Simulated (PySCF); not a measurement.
# Si3H8O: core binding energies at several levels of theory, part 2 of 4

PySCF 2.14.0. Atoms count from 0.

## Step 5: Core holes by ΔSCF: PBE0, X2C

Job settings and geometry (Å):

```
{"job": {"kind": "xps", "xc": "PBE0"}, "charge": 0, "multiplicity": 1}
Si     2.470643     0.404932     0.105056
O      0.827537     0.191854     0.103269
Si    -0.451027    -0.871048     0.105487
Si    -2.407332     0.375309    -0.214068
H      2.950578     0.651380    -1.286829
H      3.155637    -0.807267     0.651053
H      2.801451     1.583733     0.955116
H     -0.288620    -1.885104    -0.985138
H     -0.502893    -1.609510     1.406958
H     -3.594871    -0.535838    -0.229055
H     -2.346688     1.108638    -1.515831
H     -2.574866     1.364671     0.894613
```

Level: delta-SCF UKS PBE0, pcX-2 on the ionised atom, pcseg-1 elsewhere, spin-free X2C.

What it wrote:

```text
ground state, core basis on atom 0 (Si), 150 functions
  cycle   1  E = -949.76710484  |g| = 6.62e-01
  cycle   2  E = -949.57855821  |g| = 1.18e+00
  cycle   3  E = -949.84849706  |g| = 4.92e-02
  cycle   4  E = -949.84904818  |g| = 1.70e-02
  cycle   5  E = -949.84912836  |g| = 1.40e-03
  cycle   6  E = -949.84912994  |g| = 5.23e-04
  cycle   7  E = -949.84912964  |g| = 9.20e-05
  E(ground) = -949.84936153 Eh
hole in Si 1s of atom 0
  cycle   1  E = -880.96829493  |g| = 4.38e+00
  cycle   2  E = -880.97048941  |g| = 2.05e+00
  cycle   3  E = -881.73198982  |g| = 6.98e-01
  cycle   4  E = -882.02541940  |g| = 1.25e-01
  cycle   5  E = -882.03477980  |g| = 2.67e-02
  cycle   6  E = -882.03522564  |g| = 7.00e-03
  cycle   7  E = -882.03525118  |g| = 4.94e-03
  cycle   8  E = -882.03526072  |g| = 9.34e-04
  cycle   9  E = -882.03526136  |g| = 1.78e-04
  E(ion) = -882.03551460 Eh   <S^2> = 0.7518   hole on atom = 1.000   binding energy = 1845.309 eV
hole in Si 2p of atom 0
  cycle   1  E = -945.58119193  |g| = 1.22e+00
  cycle   2  E = -945.59188572  |g| = 9.27e-01
  cycle   3  E = -945.87998190  |g| = 1.86e-01
  cycle   4  E = -945.89628478  |g| = 9.49e-02
  cycle   5  E = -945.89924643  |g| = 4.09e-02
  cycle   6  E = -945.89996697  |g| = 3.60e-03
  cycle   7  E = -945.89997653  |g| = 7.47e-04
  cycle   8  E = -945.89997615  |g| = 2.19e-04
  E(ion) = -945.90022958 Eh   <S^2> = 0.7522   hole on atom = 1.002   binding energy = 107.461 eV
  2p3/2 = 107.216 eV   2p1/2 = 107.834 eV
ground state, core basis on atom 1 (O), 139 functions
  cycle   1  E = -949.81080460  |g| = 9.35e-02
  cycle   2  E = -949.81051775  |g| = 5.42e-02
  cycle   3  E = -949.81063165  |g| = 4.96e-02
  cycle   4  E = -949.81105154  |g| = 2.07e-03
  cycle   5  E = -949.81105451  |g| = 1.51e-04
  E(ground) = -949.81125999 Eh
hole in O 1s of atom 1
  cycle   1  E = -929.23704402  |g| = 2.24e+00
  cycle   2  E = -928.99245145  |g| = 2.06e+00
  cycle   3  E = -930.04935282  |g| = 2.82e-01
  cycle   4  E = -930.07319535  |g| = 4.96e-02
  cycle   5  E = -930.07428486  |g| = 7.51e-03
  cycle   6  E = -930.07432669  |g| = 1.70e-03
  cycle   7  E = -930.07432834  |g| = 4.82e-04
  E(ion) = -930.07452248 Eh   <S^2> = 0.7579   hole on atom = 1.000   binding energy = 537.064 eV
ground state, core basis on atom 2 (Si), 150 functions
  cycle   1  E = -949.84729974  |g| = 2.21e-01
  cycle   2  E = -949.84592031  |g| = 1.17e-01
  cycle   3  E = -949.84628139  |g| = 1.05e-01
  cycle   4  E = -949.84833113  |g| = 7.78e-03
  cycle   5  E = -949.84834325  |g| = 6.78e-04
  cycle   6  E = -949.84834203  |g| = 8.10e-05
  E(ground) = -949.84822735 Eh
hole in Si 1s of atom 2
  cycle   1  E = -880.96582064  |g| = 4.38e+00
  cycle   2  E = -881.35264600  |g| = 1.91e+00
  cycle   3  E = -881.87837287  |g| = 5.62e-01
  cycle   4  E = -882.02232955  |g| = 2.43e-01
  cycle   5  E = -882.04344628  |g| = 1.06e-01
  cycle   6  E = -882.04830411  |g| = 7.24e-03
  cycle   7  E = -882.04832704  |g| = 1.77e-03
  cycle   8  E = -882.04832902  |g| = 2.77e-04
  E(ion) = -882.04826941 Eh   <S^2> = 0.7518   hole on atom = 1.000   binding energy = 1844.931 eV
hole in Si 2p of atom 2
  cycle   1  E = -945.57903474  |g| = 1.22e+00
  cycle   2  E = -945.60257187  |g| = 9.37e-01
  cycle   3  E = -945.89368559  |g| = 1.81e-01
  cycle   4  E = -945.90788408  |g| = 9.71e-02
  cycle   5  E = -945.91094116  |g| = 3.49e-02
  cycle   6  E = -945.91152922  |g| = 1.79e-03
  cycle   7  E = -945.91153014  |g| = 5.79e-04
  cycle   8  E = -945.91153124  |g| = 1.46e-04
  E(ion) = -945.91148120 Eh   <S^2> = 0.7521   hole on atom = 1.002   binding energy = 107.124 eV
  2p3/2 = 106.881 eV   2p1/2 = 107.498 eV
ground state, core basis on atom 3 (Si), 150 functions
  cycle   1  E = -949.83962050  |g| = 2.07e-01
  cycle   2  E = -949.83967642  |g| = 2.22e-02
  cycle   3  E = -949.83965601  |g| = 2.14e-02
  cycle   4  E = -949.83972573  |g| = 6.72e-03
  cycle   5  E = -949.83973303  |g| = 4.34e-04
  E(ground) = -949.83981389 Eh
hole in Si 1s of atom 3
  cycle   1  E = -880.98720157  |g| = 4.38e+00
  cycle   2  E = -881.50798123  |g| = 1.84e+00
  cycle   3  E = -881.98338611  |g| = 4.20e-01
  cycle   4  E = -882.06019739  |g| = 1.53e-01
  cycle   5  E = -882.07090284  |g| = 6.92e-02
  cycle   6  E = -882.07272697  |g| = 5.11e-03
  cycle   7  E = -882.07274065  |g| = 1.12e-03
  cycle   8  E = -882.07274086  |g| = 2.83e-04
  E(ion) = -882.07278171 Eh   <S^2> = 0.7520   hole on atom = 1.000   binding energy = 1844.035 eV
hole in Si 2p of atom 3
  cycle   1  E = -945.59643070  |g| = 1.22e+00
  cycle   2  E = -945.69612002  |g| = 8.60e-01
  cycle   3  E = -945.92345382  |g| = 9.51e-02
  cycle   4  E = -945.92764161  |g| = 6.22e-02
  cycle   5  E = -945.92902760  |g| = 2.51e-02
  cycle   6  E = -945.92930141  |g| = 1.49e-03
  cycle   7  E = -945.92930178  |g| = 7.19e-04
  cycle   8  E = -945.92930344  |g| = 2.51e-04
  E(ion) = -945.92936671 Eh   <S^2> = 0.7531   hole on atom = 1.002   binding energy = 106.409 eV
  2p3/2 = 106.201 eV   2p1/2 = 106.817 eV
```

Run time: 42 s. Hardware: 1 thread of Arm Neoverse V1, shared host; peak memory 0.56 GiB.

Binding energies by hole, beside the orbital energy of the ground state; the difference holds orbital relaxation and, for a density functional, its self-interaction error:

| hole | stands for | environment | ΔSCF (eV; 2p as the shell's mean) | −ε (eV) | ⟨S²⟩ |
| --- | --- | --- | --- | --- | --- |
| Si1s on Si0 | Si0 | silicon bonded to O, 3 H | 1845.31 | 1807.3 | 0.752 |
| Si2p on Si0 | Si0 | silicon bonded to O, 3 H | 107.42 | 100.1 | 0.752 |
| O1s on O1 | O1 | oxygen bonded to 2 Si | 537.06 | 523.0 | 0.758 |
| Si1s on Si2 | Si2 | silicon bonded to O, Si, 2 H | 1844.93 | 1807.4 | 0.752 |
| Si2p on Si2 | Si2 | silicon bonded to O, Si, 2 H | 107.09 | 100.2 | 0.752 |
| Si1s on Si3 | Si3 | silicon bonded to Si, 3 H | 1844.03 | 1806.5 | 0.752 |
| Si2p on Si3 | Si3 | silicon bonded to Si, 3 H | 106.41 | 99.5 | 0.753 |

With the spin-orbit splitting: Si0 2p3/2 107.22, 2p1/2 107.83 eV; Si2 2p3/2 106.88, 2p1/2 107.50 eV; Si3 2p3/2 106.20, 2p1/2 106.82 eV. The table gives each 2p level as the mean over the whole 2p shell (two parts 2p3/2, one part 2p1/2), which differs a little from the single hole in the log.

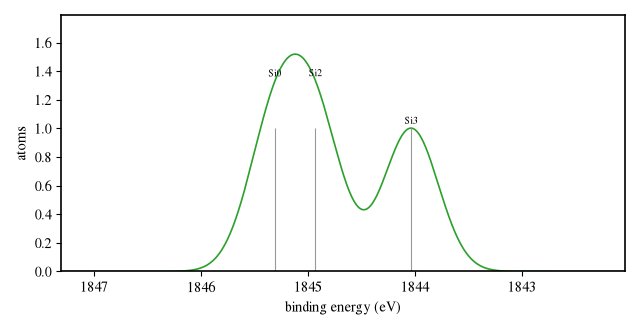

The Si1s photoelectron lines, weighted by the number of atoms. Lines are broadened to a width of 0.60 eV (Gaussian).

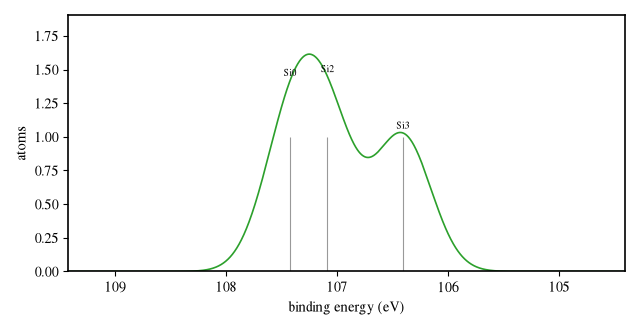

The Si2p photoelectron lines, weighted by the number of atoms. Lines are broadened to a width of 0.60 eV (Gaussian).

## Step 6: X-ray photoelectron lines: PBE, X2C

The job, as its differences from that of step 5:

```diff
@@ -1,2 +1,2 @@
-{"job": {"kind": "xps", "xc": "PBE0"}, "charge": 0, "multiplicity": 1}
+{"job": {"kind": "xps", "xc": "PBE"}, "charge": 0, "multiplicity": 1}
 Si     2.470643     0.404932     0.105056
```

Level: delta-SCF UKS PBE, pcX-2 on the ionised atom, pcseg-1 elsewhere, spin-free X2C.

What it wrote:

```text
ground state, core basis on atom 0 (Si), 150 functions
  cycle   1  E = -949.64869675  |g| = 7.73e-01
  cycle   2  E = -948.95591305  |g| = 1.97e+00
  cycle   3  E = -949.75843591  |g| = 1.11e-01
  cycle   4  E = -949.76155010  |g| = 4.99e-02
  cycle   5  E = -949.76239696  |g| = 8.67e-03
  cycle   6  E = -949.76242726  |g| = 2.11e-03
  cycle   7  E = -949.76242671  |g| = 4.62e-04
  E(ground) = -949.76269259 Eh
hole in Si 1s of atom 0
  cycle   1  E = -880.91441820  |g| = 4.41e+00
  cycle   2  E = -879.58421205  |g| = 2.61e+00
  cycle   3  E = -874.50114694  |g| = 2.55e+00
  cycle   4  E = -881.87843633  |g| = 4.71e-01
  cycle   5  E = -881.90346870  |g| = 4.68e-01
  cycle   6  E = -881.97678866  |g| = 1.67e-01
  cycle   7  E = -881.99177509  |g| = 2.04e-02
  cycle   8  E = -881.99211537  |g| = 4.50e-03
  cycle   9  E = -881.99213184  |g| = 1.09e-03
  cycle  10  E = -881.99213165  |g| = 3.01e-04
  E(ion) = -881.99243002 Eh   <S^2> = 0.7514   hole on atom = 1.000   binding energy = 1844.123 eV
hole in Si 2p of atom 0
  cycle   1  E = -945.50280239  |g| = 1.23e+00
  cycle   2  E = -944.09069398  |g| = 1.61e+00
  cycle   3  E = -945.61431819  |g| = 5.39e-01
  cycle   4  E = -945.81487051  |g| = 1.32e-01
  cycle   5  E = -945.81182806  |g| = 1.91e-01
  cycle   6  E = -945.82495954  |g| = 3.57e-02
  cycle   7  E = -945.82580713  |g| = 5.89e-03
  cycle   8  E = -945.82583078  |g| = 1.40e-03
  cycle   9  E = -945.82583328  |g| = 3.17e-04
  E(ion) = -945.82613060 Eh   <S^2> = 0.7515   hole on atom = 1.002   binding energy = 107.119 eV
  2p3/2 = 106.862 eV   2p1/2 = 107.488 eV
ground state, core basis on atom 1 (O), 139 functions
  cycle   1  E = -949.72255388  |g| = 1.18e-01
  cycle   2  E = -949.72115480  |g| = 9.83e-02
  cycle   3  E = -949.72148145  |g| = 9.26e-02
  cycle   4  E = -949.72298729  |g| = 6.64e-03
  cycle   5  E = -949.72300101  |g| = 5.75e-04
  cycle   6  E = -949.72300265  |g| = 9.68e-05
  E(ground) = -949.72323361 Eh
hole in O 1s of atom 1
  cycle   1  E = -929.15648781  |g| = 2.26e+00
  cycle   2  E = -928.27639660  |g| = 2.49e+00
  cycle   3  E = -929.91625990  |g| = 4.41e-01
  cycle   4  E = -929.97843558  |g| = 1.61e-01
  cycle   5  E = -929.99490903  |g| = 3.38e-02
  cycle   6  E = -929.99583241  |g| = 5.31e-03
  cycle   7  E = -929.99584440  |g| = 1.34e-03
  cycle   8  E = -929.99584630  |g| = 2.16e-04
  E(ion) = -929.99605666 Eh   <S^2> = 0.7564   hole on atom = 1.000   binding energy = 536.804 eV
ground state, core basis on atom 2 (Si), 150 functions
  cycle   1  E = -949.76023246  |g| = 2.78e-01
  cycle   2  E = -949.75646498  |g| = 1.68e-01
  cycle   3  E = -949.75349007  |g| = 2.05e-01
  cycle   4  E = -949.76139288  |g| = 2.02e-02
  cycle   5  E = -949.76147445  |g| = 2.82e-03
  cycle   6  E = -949.76147731  |g| = 3.74e-04
  E(ground) = -949.76128788 Eh
hole in Si 1s of atom 2
  cycle   1  E = -880.91229320  |g| = 4.42e+00
  cycle   2  E = -879.23226534  |g| = 2.74e+00
  cycle   3  E = -877.62196885  |g| = 2.18e+00
  cycle   4  E = -881.86391942  |g| = 5.30e-01
  cycle   5  E = -881.82130427  |g| = 6.69e-01
  cycle   6  E = -881.98902459  |g| = 1.63e-01
  cycle   7  E = -882.00445459  |g| = 1.83e-02
  cycle   8  E = -882.00466444  |g| = 5.96e-03
  cycle   9  E = -882.00469080  |g| = 1.17e-03
  cycle  10  E = -882.00469204  |g| = 2.94e-04
  E(ion) = -882.00458330 Eh   <S^2> = 0.7514   hole on atom = 1.000   binding energy = 1843.754 eV
hole in Si 2p of atom 2
  cycle   1  E = -945.50103348  |g| = 1.23e+00
  cycle   2  E = -944.56701891  |g| = 1.60e+00
  cycle   3  E = -945.73097363  |g| = 3.71e-01
  cycle   4  E = -945.83125236  |g| = 9.87e-02
  cycle   5  E = -945.83518452  |g| = 6.61e-02
  cycle   6  E = -945.83692742  |g| = 1.90e-02
  cycle   7  E = -945.83709398  |g| = 2.54e-03
  cycle   8  E = -945.83709685  |g| = 8.15e-04
  cycle   9  E = -945.83709686  |g| = 1.63e-04
  E(ion) = -945.83699997 Eh   <S^2> = 0.7514   hole on atom = 1.002   binding energy = 106.785 eV
  2p3/2 = 106.530 eV   2p1/2 = 107.156 eV
ground state, core basis on atom 3 (Si), 150 functions
  cycle   1  E = -949.75294276  |g| = 2.66e-01
  cycle   2  E = -949.75295270  |g| = 3.96e-02
  cycle   3  E = -949.75274708  |g| = 4.67e-02
  cycle   4  E = -949.75311099  |g| = 1.79e-02
  cycle   5  E = -949.75316966  |g| = 2.37e-03
  cycle   6  E = -949.75317333  |g| = 1.62e-04
  E(ground) = -949.75324190 Eh
hole in Si 1s of atom 3
  cycle   1  E = -880.93270623  |g| = 4.42e+00
  cycle   2  E = -876.12091551  |g| = 3.06e+00
  cycle   3  E = -859.82993548  |g| = 2.91e+00
  cycle   4  E = -881.80314821  |g| = 5.82e-01
  cycle   5  E = -877.11851583  |g| = 1.54e+00
  cycle   6  E = -881.89723946  |g| = 4.50e-01
  cycle   7  E = -882.01418974  |g| = 1.15e-01
  cycle   8  E = -882.02263493  |g| = 9.06e-02
  cycle   9  E = -882.02596796  |g| = 4.54e-02
  cycle  10  E = -882.02718645  |g| = 8.99e-03
  cycle  11  E = -882.02725823  |g| = 2.93e-03
  cycle  12  E = -882.02726543  |g| = 6.05e-04
  cycle  13  E = -882.02726705  |g| = 9.37e-05
  E(ion) = -882.02727732 Eh   <S^2> = 0.7515   hole on atom = 1.000   binding energy = 1842.917 eV
hole in Si 2p of atom 3
  cycle   1  E = -945.51799742  |g| = 1.23e+00
  cycle   2  E = -943.89589944  |g| = 1.69e+00
  cycle   3  E = -945.67578110  |g| = 4.87e-01
  cycle   4  E = -945.82487009  |g| = 2.69e-01
  cycle   5  E = -945.84216180  |g| = 1.63e-01
  cycle   6  E = -945.85360732  |g| = 1.69e-02
  cycle   7  E = -945.85383634  |g| = 3.05e-03
  cycle   8  E = -945.85384231  |g| = 9.97e-04
  cycle   9  E = -945.85384176  |g| = 2.82e-04
  E(ion) = -945.85387953 Eh   <S^2> = 0.7519   hole on atom = 1.002   binding energy = 106.107 eV
  2p3/2 = 105.897 eV   2p1/2 = 106.519 eV
```

It took 22 s on 1 thread of Arm Neoverse V1, shared host; peak memory 0.56 GiB.

Binding energies by hole, beside the orbital energy of the ground state; the difference holds orbital relaxation and, for a density functional, its self-interaction error:

| hole | stands for | environment | ΔSCF (eV; 2p as the shell's mean) | −ε (eV) | ⟨S²⟩ |
| --- | --- | --- | --- | --- | --- |
| Si1s on Si0 | Si0 | silicon bonded to O, 3 H | 1844.12 | 1784.1 | 0.751 |
| Si2p on Si0 | Si0 | silicon bonded to O, 3 H | 107.07 | 94.6 | 0.752 |
| O1s on O1 | O1 | oxygen bonded to 2 Si | 536.80 | 510.6 | 0.756 |
| Si1s on Si2 | Si2 | silicon bonded to O, Si, 2 H | 1843.75 | 1784.2 | 0.751 |
| Si2p on Si2 | Si2 | silicon bonded to O, Si, 2 H | 106.74 | 94.7 | 0.751 |
| Si1s on Si3 | Si3 | silicon bonded to Si, 3 H | 1842.92 | 1783.4 | 0.752 |
| Si2p on Si3 | Si3 | silicon bonded to Si, 3 H | 106.10 | 94.0 | 0.752 |

With the spin-orbit splitting: Si0 2p3/2 106.86, 2p1/2 107.49 eV; Si2 2p3/2 106.53, 2p1/2 107.16 eV; Si3 2p3/2 105.90, 2p1/2 106.52 eV. The table gives each 2p level as the mean over the whole 2p shell (two parts 2p3/2, one part 2p1/2), which differs a little from the single hole in the log.

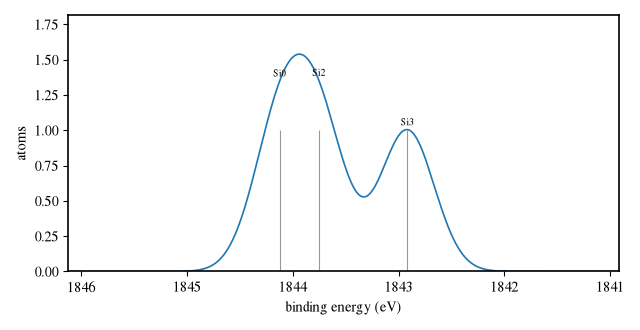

The Si1s photoelectron lines, weighted by the number of atoms. Lines are broadened to a width of 0.60 eV (Gaussian).

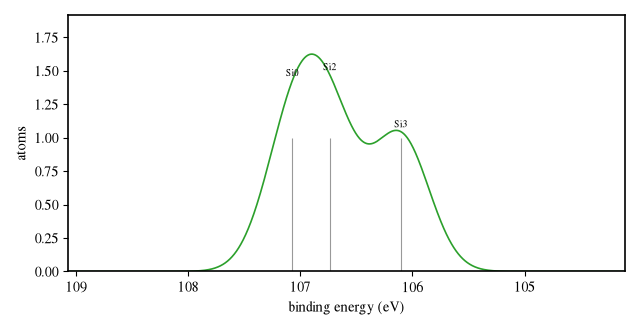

The Si2p photoelectron lines, weighted by the number of atoms. Lines are broadened to a width of 0.60 eV (Gaussian).

## Step 7: Core-electron binding energies: HF, X2C

The job, as its differences from that of step 6:

```diff
@@ -1,2 +1,2 @@
-{"job": {"kind": "xps", "xc": "PBE"}, "charge": 0, "multiplicity": 1}
+{"job": {"kind": "xps", "xc": "HF"}, "charge": 0, "multiplicity": 1}
 Si     2.470643     0.404932     0.105056
```

Level: delta-SCF UKS HF, pcX-2 on the ionised atom, pcseg-1 elsewhere, spin-free X2C.

What it wrote:

```text
ground state, core basis on atom 0 (Si), 150 functions
  cycle   1  E = -948.01059681  |g| = 5.47e-01
  cycle   2  E = -948.07560076  |g| = 3.34e-01
  cycle   3  E = -948.09767766  |g| = 6.45e-02
  cycle   4  E = -948.09927633  |g| = 8.77e-03
  cycle   5  E = -948.09931865  |g| = 2.02e-03
  cycle   6  E = -948.09932153  |g| = 5.33e-04
  cycle   7  E = -948.09932175  |g| = 1.08e-04
  E(ground) = -948.09932175 Eh
hole in Si 1s of atom 0
  cycle   1  E = -879.13053953  |g| = 4.31e+00
  cycle   2  E = -880.07758206  |g| = 9.88e-01
  cycle   3  E = -880.16435097  |g| = 9.00e-02
  cycle   4  E = -880.16618062  |g| = 3.73e-02
  cycle   5  E = -880.16670850  |g| = 7.47e-03
  cycle   6  E = -880.16675012  |g| = 2.86e-03
  cycle   7  E = -880.16676381  |g| = 1.48e-03
  cycle   8  E = -880.16676990  |g| = 5.23e-04
  cycle   9  E = -880.16677070  |g| = 1.59e-04
  E(ion) = -880.16677070 Eh   <S^2> = 0.7543   hole on atom = 1.000   binding energy = 1848.539 eV
hole in Si 2p of atom 0
  cycle   1  E = -943.84625584  |g| = 1.20e+00
  cycle   2  E = -944.13134737  |g| = 3.76e-01
  cycle   3  E = -944.15398522  |g| = 3.67e-02
  cycle   4  E = -944.15446403  |g| = 2.02e-02
  cycle   5  E = -944.15465360  |g| = 6.23e-03
  cycle   6  E = -944.15469906  |g| = 3.05e-03
  cycle   7  E = -944.15471735  |g| = 1.22e-03
  cycle   8  E = -944.15472077  |g| = 3.73e-04
  E(ion) = -944.15472077 Eh   <S^2> = 0.7565   hole on atom = 1.002   binding energy = 107.338 eV
  2p3/2 = 107.128 eV   2p1/2 = 107.723 eV
ground state, core basis on atom 1 (O), 139 functions
  cycle   1  E = -948.06277438  |g| = 4.00e-02
  cycle   2  E = -948.06294291  |g| = 1.12e-02
  cycle   3  E = -948.06296064  |g| = 6.29e-03
  cycle   4  E = -948.06296714  |g| = 5.01e-04
  cycle   5  E = -948.06296730  |g| = 1.47e-04
  E(ground) = -948.06296730 Eh
hole in O 1s of atom 1
  cycle   1  E = -927.49616479  |g| = 2.21e+00
  cycle   2  E = -928.03176979  |g| = 1.17e+00
  cycle   3  E = -928.32252958  |g| = 9.83e-02
  cycle   4  E = -928.32521891  |g| = 1.88e-02
  cycle   5  E = -928.32554509  |g| = 8.14e-03
  cycle   6  E = -928.32562189  |g| = 1.71e-03
  cycle   7  E = -928.32562521  |g| = 3.74e-04
  E(ion) = -928.32562521 Eh   <S^2> = 0.7676   hole on atom = 1.000   binding energy = 537.080 eV
ground state, core basis on atom 2 (Si), 150 functions
  cycle   1  E = -948.09802860  |g| = 8.79e-02
  cycle   2  E = -948.09846106  |g| = 3.66e-02
  cycle   3  E = -948.09866987  |g| = 1.18e-02
  cycle   4  E = -948.09869634  |g| = 8.26e-04
  cycle   5  E = -948.09869670  |g| = 2.75e-04
  E(ground) = -948.09869670 Eh
hole in Si 1s of atom 2
  cycle   1  E = -879.13083493  |g| = 4.32e+00
  cycle   2  E = -880.07972979  |g| = 1.01e+00
  cycle   3  E = -880.18064594  |g| = 9.83e-02
  cycle   4  E = -880.18327494  |g| = 3.70e-02
  cycle   5  E = -880.18380695  |g| = 8.50e-03
  cycle   6  E = -880.18385685  |g| = 2.95e-03
  cycle   7  E = -880.18387158  |g| = 1.45e-03
  cycle   8  E = -880.18387743  |g| = 5.88e-04
  cycle   9  E = -880.18387853  |g| = 1.72e-04
  E(ion) = -880.18387853 Eh   <S^2> = 0.7545   hole on atom = 1.000   binding energy = 1848.056 eV
hole in Si 2p of atom 2
  cycle   1  E = -943.84619151  |g| = 1.21e+00
  cycle   2  E = -944.13720589  |g| = 3.98e-01
  cycle   3  E = -944.16826527  |g| = 3.83e-02
  cycle   4  E = -944.16888195  |g| = 2.03e-02
  cycle   5  E = -944.16908466  |g| = 6.56e-03
  cycle   6  E = -944.16913256  |g| = 3.08e-03
  cycle   7  E = -944.16915068  |g| = 1.29e-03
  cycle   8  E = -944.16915460  |g| = 3.95e-04
  E(ion) = -944.16915460 Eh   <S^2> = 0.7564   hole on atom = 1.002   binding energy = 106.928 eV
  2p3/2 = 106.720 eV   2p1/2 = 107.314 eV
ground state, core basis on atom 3 (Si), 150 functions
  cycle   1  E = -948.08931419  |g| = 7.20e-02
  cycle   2  E = -948.08947702  |g| = 6.24e-03
  cycle   3  E = -948.08948509  |g| = 2.35e-03
  cycle   4  E = -948.08948638  |g| = 9.52e-04
  cycle   5  E = -948.08948668  |g| = 2.03e-04
  E(ground) = -948.08948668 Eh
hole in Si 1s of atom 3
  cycle   1  E = -879.15332523  |g| = 4.32e+00
  cycle   2  E = -880.11515123  |g| = 1.01e+00
  cycle   3  E = -880.20977618  |g| = 7.35e-02
  cycle   4  E = -880.21098327  |g| = 1.25e-02
  cycle   5  E = -880.21107323  |g| = 6.23e-03
  cycle   6  E = -880.21110411  |g| = 2.86e-03
  cycle   7  E = -880.21112008  |g| = 1.58e-03
  cycle   8  E = -880.21112897  |g| = 5.84e-04
  cycle   9  E = -880.21113017  |g| = 1.43e-04
  E(ion) = -880.21113017 Eh   <S^2> = 0.7553   hole on atom = 1.000   binding energy = 1847.064 eV
hole in Si 2p of atom 3
  cycle   1  E = -943.86393000  |g| = 1.20e+00
  cycle   2  E = -944.16307428  |g| = 3.88e-01
  cycle   3  E = -944.18762900  |g| = 2.59e-02
  cycle   4  E = -944.18811721  |g| = 1.04e-02
  cycle   5  E = -944.18823992  |g| = 6.39e-03
  cycle   6  E = -944.18830165  |g| = 3.55e-03
  cycle   7  E = -944.18833538  |g| = 1.53e-03
  cycle   8  E = -944.18834336  |g| = 4.36e-04
  E(ion) = -944.18834336 Eh   <S^2> = 0.7613   hole on atom = 1.002   binding energy = 106.156 eV
  2p3/2 = 105.959 eV   2p1/2 = 106.553 eV
```

Run time: 27 s. Hardware: 1 thread of Arm Neoverse V1, shared host; peak memory 0.56 GiB.

Binding energies by hole, beside the orbital energy of the ground state; the difference holds orbital relaxation and, for a density functional, its self-interaction error:

| hole | stands for | environment | ΔSCF (eV; 2p as the shell's mean) | −ε (eV) | ⟨S²⟩ |
| --- | --- | --- | --- | --- | --- |
| Si1s on Si0 | Si0 | silicon bonded to O, 3 H | 1848.54 | 1876.7 | 0.754 |
| Si2p on Si0 | Si0 | silicon bonded to O, 3 H | 107.33 | 115.7 | 0.757 |
| O1s on O1 | O1 | oxygen bonded to 2 Si | 537.08 | 559.7 | 0.768 |
| Si1s on Si2 | Si2 | silicon bonded to O, Si, 2 H | 1848.06 | 1876.7 | 0.754 |
| Si2p on Si2 | Si2 | silicon bonded to O, Si, 2 H | 106.92 | 115.7 | 0.756 |
| Si1s on Si3 | Si3 | silicon bonded to Si, 3 H | 1847.06 | 1875.8 | 0.755 |
| Si2p on Si3 | Si3 | silicon bonded to Si, 3 H | 106.16 | 115.0 | 0.761 |

With the spin-orbit splitting: Si0 2p3/2 107.13, 2p1/2 107.72 eV; Si2 2p3/2 106.72, 2p1/2 107.31 eV; Si3 2p3/2 105.96, 2p1/2 106.55 eV. The table gives each 2p level as the mean over the whole 2p shell (two parts 2p3/2, one part 2p1/2), which differs a little from the single hole in the log.

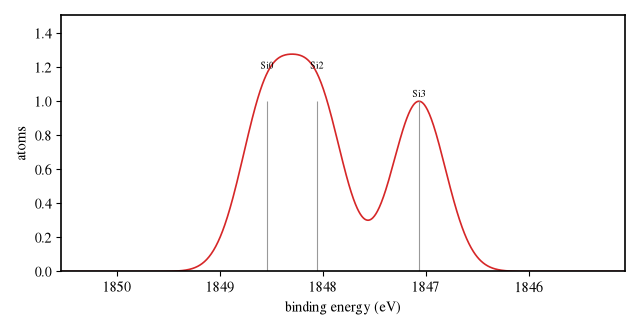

The Si1s photoelectron lines, weighted by the number of atoms. Lines are broadened to a width of 0.60 eV (Gaussian).

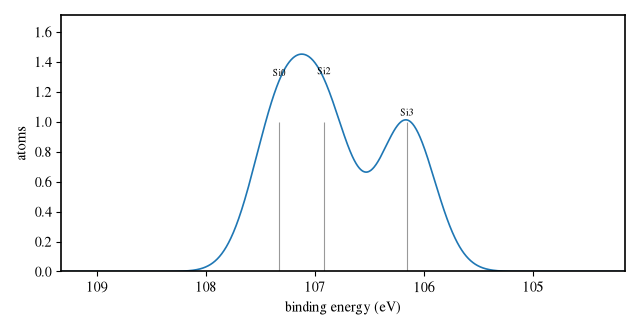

The Si2p photoelectron lines, weighted by the number of atoms. Lines are broadened to a width of 0.60 eV (Gaussian).

(Continued in part 3 of 4.)
